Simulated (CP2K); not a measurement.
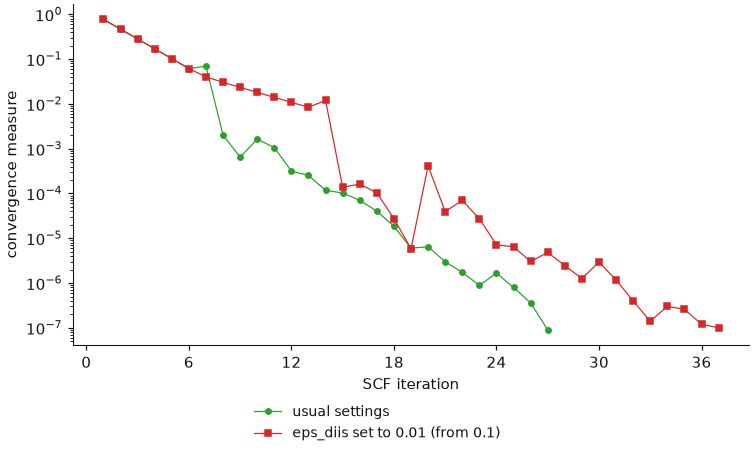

Two SCF runs that differ in one setting.
System: C5H12S (SMILES CCC(C)(C)S).
Method: CP2K 2026.2, RHF PM6.

Question: How did each SCF end?

Answer: “usual settings” converged in 27 iterations. “eps_diis set to 0.01 (from 0.1)” converged in 37 iterations. CP2K mixes the density linearly, with weight alpha, until the error falls below EPS_DIIS, and only then turns to DIIS. That happens at step 7 with the usual settings and at step 14 in the changed run. Both end at the same energy within 1 meV.

Run times: of two timed runs behind this (inputs of 18 atoms), the shorter took 0.24 s of wall time and the longer 0.26 s, on one thread of Arm Neoverse V2. The hosts were shared with other jobs.
